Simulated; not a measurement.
## Electronic structure of CH$_{2}$GeO (SMILES O=[CH][GeH]) in real space

```xyz
5

C    -2.4945    0.7442    0.1375
Ge   -1.5439   -0.9514    0.4727
O    -2.1115    1.1215    1.2449
H    -3.0964    1.4175   -0.5029
H    -2.9047   -1.5312    1.0691
```

Geometry: r2SCAN-D4/def2-TZVP.

Computed with isolated molecule in a Gaussian basis; Kohn-Sham density functional theory, functional PBE0.

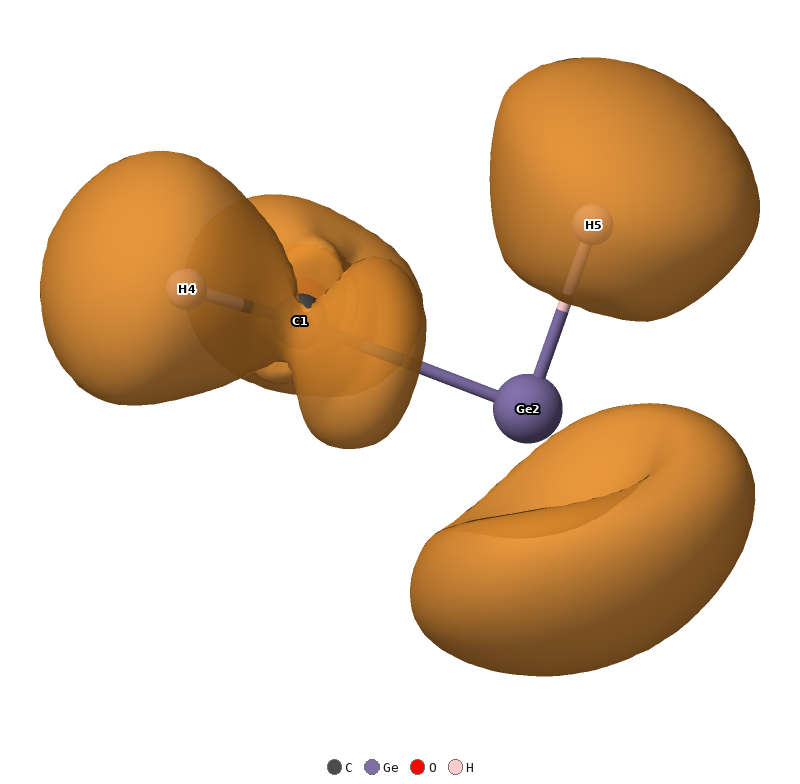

Figure 1. Isosurface of the ELF at 0.75 (orange), seen from one side. Core shells and regions of very low density are left out.

### Identify the bonds, lone pairs and shells in this picture.

The ELF exceeds this value in two regions around hydrogen nuclei, one region on O in which the atom's valence shell and bonds are merged and one lobe on Ge, pointing away from the bonds (lone pairs).


C–O (1.23 Å): the ELF peaks at about 0.85 between the atoms: a short, strongly polar bond. C–Ge (1.97 Å): the ELF peaks at about 0.90 in the valence shell of C, 0.7 Å from its nucleus, and is about 0.55 at the midpoint.

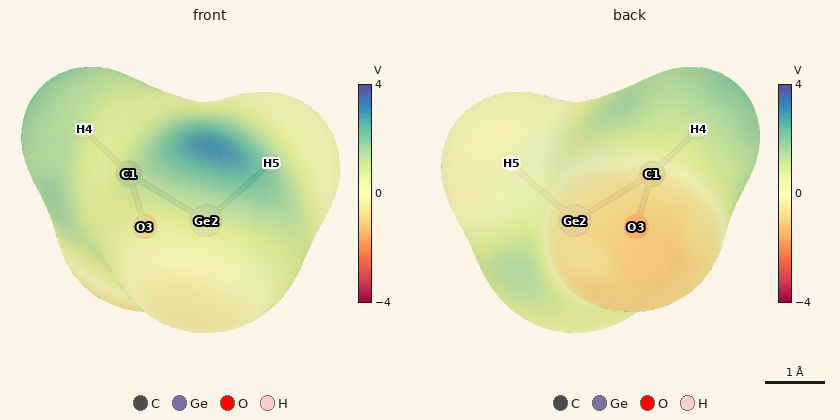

Figure 2. The electrostatic potential painted on the density surface at 0.004 e/bohr³, seen from the front and from behind; red is negative and blue positive.

### Where is the surface potential most negative and most positive?

The most negative region (about −1.1 V, or −25 kcal/mol for a unit charge) lies over O3, the most positive (about +3.0 V, or +69 kcal/mol for a unit charge) over Ge2. O3 is a likely acceptor of a hydrogen bond.

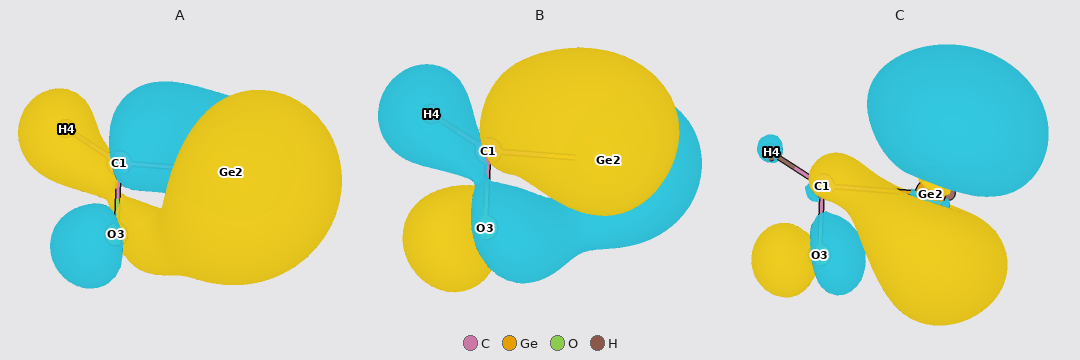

Figure 3. Three frontier orbitals at ±0.08 Å⁻³ᐟ² (yellow and cyan are the two phases), in no order.

### Order the three orbitals by energy and name them.

B is the HOMO−1 (−7.55 eV). Its weight (Hirshfeld) is mainly on Ge2 (about 35 %), O3 (about 25 %), H5 (about 15 %) and C1 (about 15 %). A is the HOMO (−6.93 eV). Its weight (Hirshfeld) is mainly on Ge2 (about 60 %), C1 (about 15 %), O3 (about 10 %) and H5 (about 10 %). C is the LUMO (−1.98 eV). Its weight (Hirshfeld) is mainly on Ge2 (about 80 %) and O3 (about 10 %).

### What is the HOMO–LUMO gap?

4.95 eV between the orbital energies.

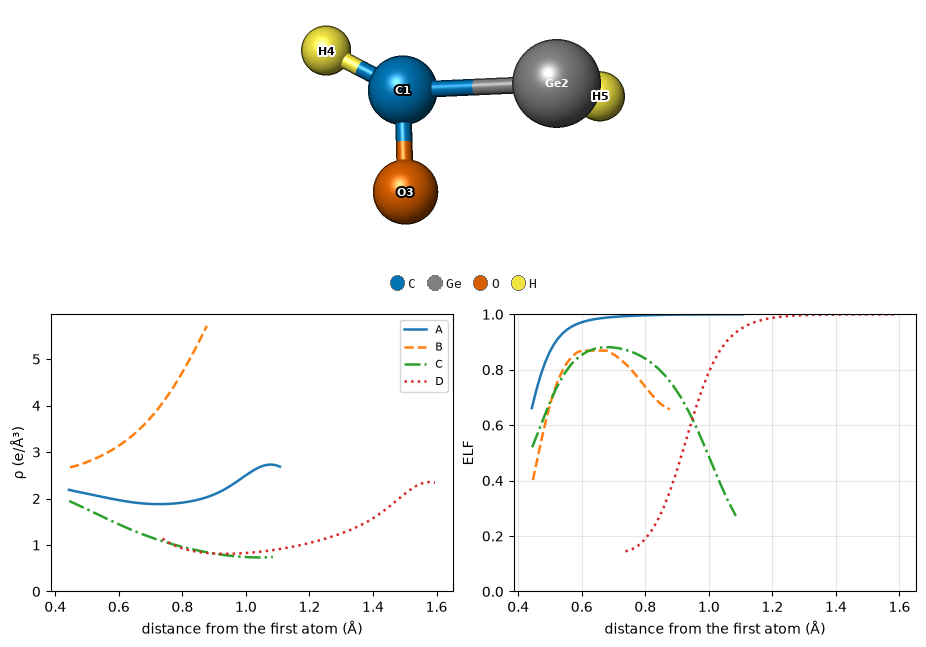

Figure 4. Electron density and ELF along straight lines between neighbouring atoms. The curves leave out the atomic cores. The structure is drawn too.

### Which curve belongs to which contact (C–Ge, C–H, C–O and Ge–H)? The first atom named is at distance zero.

Curve A: C–H (1.11 Å): ρ is about 2 e/Å³ halfway; the ELF climbs to about 1 towards the hydrogen, as it does in any bond to H; an ordinary covalent bond to hydrogen. Curve B: C–O (1.23 Å): ρ at the midpoint is about 3.2 e/Å³; the ELF peaks at about 0.85 between the atoms: a polar covalent bond. Curve C: C–Ge (1.97 Å): ρ at the midpoint is about 0.75 e/Å³; the ELF peaks at about 0.90 in the valence shell of C, 0.7 Å from its nucleus, and is about 0.55 at the midpoint. Curve D: Ge–H (1.59 Å): the density is about 0.93 e/Å³ at the midpoint; the ELF climbs to about 1 towards the hydrogen.

Cost: the run behind this (5 atoms in its input) took 7.5 s (wall time) on 2 threads of Intel Xeon at 2.5 GHz (Skylake/Cascade Lake). Command: `dft run input.yaml --threads 2 --pin off --max-ram 4350MiB --events-out events.jsonl --progress --plain --runs-dir runs`. The host was shared with other jobs. The program was a development build.
